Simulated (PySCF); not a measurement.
# Geometry relaxation, with input and output: CaCl (charge +1)

CaCl (calcium monochloride), charge +1, computed with HF/3-21G, RHF (PySCF 2.14.0).

The atoms were displaced at random from an optimised geometry. The geometry is that of the parent species in another charge or spin state. Figures and captions count atoms from 1; the log counts them from 0 in places.

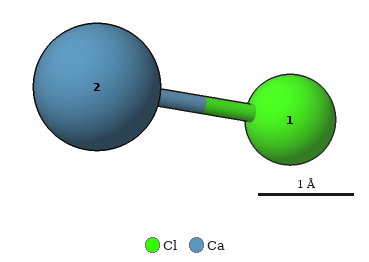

*The input geometry (ball-and-stick view, seen at a tilt; atoms are numbered from 1 in the order of the input). Sticks mark near contacts.*

Bond lengths as drawn: Ca–Cl 2.36 Å.

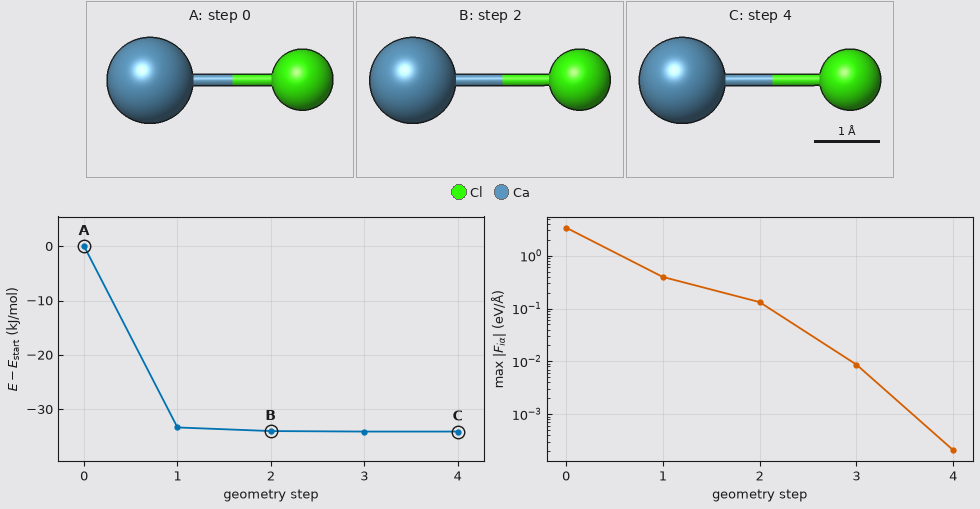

*Frames of the relaxation (ball-and-stick view, seen at a tilt) above the curves, on which the letters mark them (steps are counted from 0).*

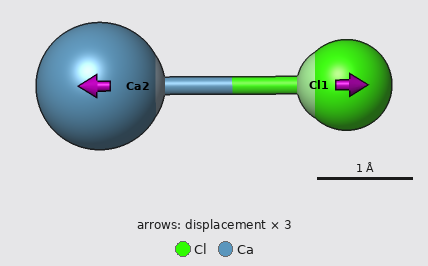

*Start (faint) and end (solid) with the displacements as pink arrows, magnified 3 times (ball-and-stick view, seen at a tilt). The two geometries are laid on each other by the best rigid fit.*

The largest moves after the best rigid fit, 0.12 Å, are those of Cl1 and Ca2. By element the largest moves are Ca 0.12 Å, Cl 0.12 Å. Among the contacts that change: Cl1–Ca2 2.358 → 2.599 Å. After 4 geometry steps the energy has fallen by 34.1 kJ/mol. Largest force component: 3.4 eV/Å at the start, 0.00021 eV/Å at the end. (Atoms are counted from 1 in the order of the input.)

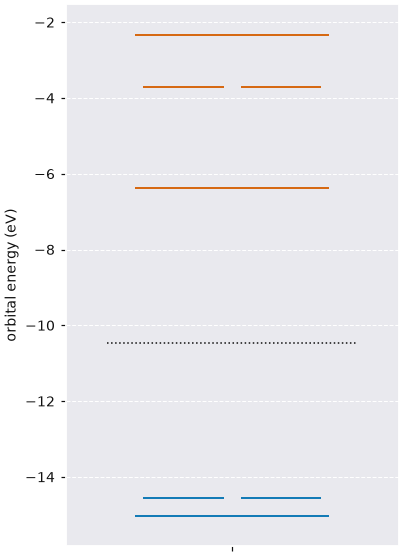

*Orbital energies near the frontier; the dotted line parts filled from empty levels, and levels within 0.02 eV of each other stand side by side.*

Highest filled −14.56 eV, lowest empty −6.37 eV, 8.19 eV apart.

The input that produced these results follows, with the program's output.

**The input (calc.py)**
```python
import numpy
from pyscf import gto, symm
from pyscf.hessian import thermo
from pyscf.geomopt.geometric_solver import kernel as optimise

mol = gto.M(
    atom='Cl 0.036967 -0.007170 0.003447; Ca -0.008720 0.013706 2.361097',
    max_memory=1860,
    charge=1,
    basis='3-21g',
    verbose=3,
)

hf = mol.RHF()
hf.conv_tol = 1e-10
hf = hf.newton()
converged, mol_eq = optimise(hf, maxsteps=80)
print('converged:', converged)
print(mol_eq.tostring())

hf.reset(mol_eq)
mol = mol_eq
hf.kernel()
energy = hf.e_tot
print('Final energy', energy)
hess = hf.Hessian().kernel()
modes = thermo.harmonic_analysis(mol, hess)
print('frequencies (1/cm)', numpy.round(modes['freq_wavenumber'], 1))
symm.geom.TOLERANCE = 1e-3  # for the symmetry number
th = thermo.thermo(hf, modes['freq_au'], 298.15, 101325)
thermo.dump_thermo(mol, th)
```

Launched with:
```bash
OMP_NUM_THREADS=1 python calc.py
```

**What the program printed**
```
#|     Arguments passed to driver run_optimizer():      |#
customengine              <pyscf.geomopt.geometric_solver.PySCFEngine object>
maxiter                   80
----------------------------------------------------------
Custom engine selected.
Bonds will be generated from interatomic distances less than 1.20 times sum of covalent radii
6 internal coordinates being used (instead of 6 Cartesians)
Internal coordinate system (atoms numbered from 1):
Distance 1-2
Translation-X 1-2
Translation-Y 1-2
Translation-Z 1-2
Rotation-A 1-2
Rotation-B 1-2
Rotation-C 1-2
<class 'geometric.internal.Distance'> : 1
<class 'geometric.internal.TranslationX'> : 1
<class 'geometric.internal.TranslationY'> : 1
<class 'geometric.internal.TranslationZ'> : 1
<class 'geometric.internal.RotationA'> : 1
<class 'geometric.internal.RotationB'> : 1
<class 'geometric.internal.RotationC'> : 1
> ===== Optimization Info: ====
> Job type: Energy minimization
> Maximum number of optimization cycles: 80
> Initial / maximum trust radius (Angstrom): 0.100 / 0.300
> Convergence Criteria:
> Will converge when all 5 criteria are reached:
>  |Delta-E| < 1.00e-06
>  RMS-Grad  < 3.00e-04
>  Max-Grad  < 4.50e-04
>  RMS-Disp  < 1.20e-03
>  Max-Disp  < 1.80e-03
> === End Optimization Info ===

Geometry optimization cycle 1
Cartesian coordinates (Angstrom)
 Atom        New coordinates             dX        dY        dZ
  Cl   0.036967  -0.007170   0.003447    0.000000  0.000000 -0.000000
  Ca  -0.008720   0.013706   2.361097    0.000000  0.000000  0.000000

WARN: Mole.unit (angstrom) is changed to Bohr

converged SCF energy = -1130.5454515688
--------------- SecondOrderRHF_Scanner gradients ---------------
         x                y                z
0 Cl    -0.0012813923     0.0005855133     0.0661254762
1 Ca     0.0012813923    -0.0005855133    -0.0661254762
----------------------------------------------
cycle 1: E = -1130.54545157  dE = -1130.55  norm(grad) = 0.0935368
Step    0 : Gradient = 6.614e-02/6.614e-02 (rms/max) Energy = -1130.5454515688
Hessian Eigenvalues: 5.00000e-02 5.00000e-02 5.00000e-02 ... 5.00000e-02 5.00000e-02 1.27283e-01

Geometry optimization cycle 2
Cartesian coordinates (Angstrom)
 Atom        New coordinates             dX        dY        dZ
  Cl   0.038904  -0.008055  -0.096530    0.001937 -0.000885 -0.099977
  Ca  -0.010657   0.014591   2.461074   -0.001937  0.000885  0.099977
converged SCF energy = -1130.55815440974
--------------- SecondOrderRHF_Scanner gradients ---------------
         x                y                z
0 Cl    -0.0001492236     0.0000681855     0.0077005935
1 Ca     0.0001492236    -0.0000681855    -0.0077005935
----------------------------------------------
cycle 2: E = -1130.55815441  dE = -0.0127028  norm(grad) = 0.0108928
Step    1 : Displace = 1.000e-01/1.000e-01 (rms/max) Trust = 1.000e-01 (=) Grad = 7.702e-03/7.702e-03 (rms/max) E (change) = -1130.5581544097 (-1.270e-02) Quality = 0.799
Hessian Eigenvalues: 5.00000e-02 5.00000e-02 5.00000e-02 ... 5.00000e-02 5.00000e-02 1.54621e-01

Geometry optimization cycle 3
Cartesian coordinates (Angstrom)
 Atom        New coordinates             dX        dY        dZ
  Cl   0.039160  -0.008172  -0.109708    0.000255 -0.000117 -0.013177
  Ca  -0.010913   0.014708   2.474252   -0.000255  0.000117  0.013177
converged SCF energy = -1130.55840845881
--------------- SecondOrderRHF_Scanner gradients ---------------
         x                y                z
0 Cl    -0.0000498802     0.0000227920     0.0025740372
1 Ca     0.0000498802    -0.0000227920    -0.0025740372
----------------------------------------------
cycle 3: E = -1130.55840846  dE = -0.000254049  norm(grad) = 0.00364106
Step    2 : Displace = 1.318e-02/1.318e-02 (rms/max) Trust = 1.414e-01 (+) Grad = 2.575e-03/2.575e-03 (rms/max) E (change) = -1130.5584084588 (-2.540e-04) Quality = 1.324
Hessian Eigenvalues: 5.00000e-02 5.00000e-02 5.00000e-02 ... 5.00000e-02 5.00000e-02 1.02936e-01

Geometry optimization cycle 4
Cartesian coordinates (Angstrom)
 Atom        New coordinates             dX        dY        dZ
  Cl   0.039288  -0.008231  -0.116324    0.000128 -0.000059 -0.006616
  Ca  -0.011041   0.014767   2.480868   -0.000128  0.000059  0.006616
converged SCF energy = -1130.55844254846
--------------- SecondOrderRHF_Scanner gradients ---------------
         x                y                z
0 Cl    -0.0000032827     0.0000015000     0.0001694032
1 Ca     0.0000032827    -0.0000015000    -0.0001694032
----------------------------------------------
cycle 4: E = -1130.55844255  dE = -3.40896e-05  norm(grad) = 0.000239627
Step    3 : Displace = 6.618e-03/6.618e-03 (rms/max) Trust = 2.000e-01 (+) Grad = 1.694e-04/1.694e-04 (rms/max) E (change) = -1130.5584425485 (-3.409e-05) Quality = 1.059
Hessian Eigenvalues: 5.00000e-02 5.00000e-02 5.00000e-02 ... 5.00000e-02 5.00000e-02 9.61619e-02

Geometry optimization cycle 5
Cartesian coordinates (Angstrom)
 Atom        New coordinates             dX        dY        dZ
  Cl   0.039297  -0.008235  -0.116790    0.000009 -0.000004 -0.000466
  Ca  -0.011050   0.014771   2.481334   -0.000009  0.000004  0.000466
converged SCF energy = -1130.55844270126
--------------- SecondOrderRHF_Scanner gradients ---------------
         x                y                z
0 Cl    -0.0000000788     0.0000000360     0.0000040687
1 Ca     0.0000000788    -0.0000000360    -0.0000040687
----------------------------------------------
cycle 5: E = -1130.5584427  dE = -1.52795e-07  norm(grad) = 5.75537e-06
Step    4 : Displace = 4.662e-04/4.662e-04 (rms/max) Trust = 2.828e-01 (+) Grad = 4.070e-06/4.070e-06 (rms/max) E (change) = -1130.5584427013 (-1.528e-07) Quality = 1.024
Hessian Eigenvalues: 5.00000e-02 5.00000e-02 5.00000e-02 ... 5.00000e-02 5.00000e-02 9.61619e-02
Converged! =D

converged: True
Cl          0.03929698       -0.00823465       -0.11679009
Ca         -0.01104998        0.01477065        2.48133409
converged SCF energy = -1130.55844270126
Final energy -1130.558442701257
frequencies (1/cm) [362.8]
temperature 298.1500 [K]
pressure 101325.00 [Pa]
Rotational constants [GHz] inf 3.97819 3.97819
Symmetry number 1
Zero-point energy (ZPE) 0.00083 [Eh]   2170.003 [J/mol]
                           tot       elec      trans        rot        vib
Entropy [J/mol/K]       236.779      0.000    162.680     69.455      4.645
Cv [J/mol/K]             27.267      0.000     12.472      8.314      6.480
Cp [J/mol/K]             35.581      0.000     20.786      8.314      6.480
Internal energy [J/mol]                      3718.434   2478.956   3081.988
Internal energy [Eh]   -1130.55491  -1130.55844
Enthalpy [J/mol]                             6197.391   2478.956   3081.988
Enthalpy [Eh]          -1130.55396
Gibbs free energy [J/mol]                  -42305.558 -18228.956   1697.188
Gibbs free energy [Eh] -1130.58085
```

**Trajectory as extended XYZ (Å, eV, eV/Å), 5 frames, from step=0 to step=4**
```
2
Properties=species:S:1:pos:R:3:forces:R:3 step=0 energy=-30763.70895
Cl    0.0370   -0.0072    0.0034    0.0659  -0.0301  -3.4003
Ca   -0.0087    0.0137    2.3611   -0.0659   0.0301   3.4003
2
Properties=species:S:1:pos:R:3:forces:R:3 step=1 energy=-30764.05461
Cl    0.0389   -0.0081   -0.0965    0.0077  -0.0035  -0.3960
Ca   -0.0107    0.0146    2.4611   -0.0077   0.0035   0.3960
2
Properties=species:S:1:pos:R:3:forces:R:3 step=2 energy=-30764.06153
Cl    0.0392   -0.0082   -0.1097    0.0026  -0.0012  -0.1324
Ca   -0.0109    0.0147    2.4743   -0.0026   0.0012   0.1324
2
Properties=species:S:1:pos:R:3:forces:R:3 step=3 energy=-30764.06245
Cl    0.0393   -0.0082   -0.1163    0.0002  -0.0001  -0.0087
Ca   -0.0110    0.0148    2.4809   -0.0002   0.0001   0.0087
2
Properties=species:S:1:pos:R:3:forces:R:3 step=4 energy=-30764.06246
Cl    0.0393   -0.0082   -0.1168    0.0000   0.0000  -0.0002
Ca   -0.0111    0.0148    2.4813    0.0000   0.0000   0.0002
```

**Results in brief**

| quantity | value |
| --- | --- |
| outcome | converged |
| total energy | −1130.558443 hartree |
| basis functions | 30 |
| HOMO | −14.56 eV |
| LUMO | −6.37 eV |
| zero-point energy | 0.000827 hartree |
| wavenumbers, lowest and highest | 363 cm⁻¹ |
| hardware | 1 thread of Arm Neoverse V1, 24 GiB of memory available, shared host |
| wall time | 2.9 s |
| peak memory | 0.14 GiB |

**Notes**

The record of the run, not the program, notes: dipole of an ion depends on the origin.
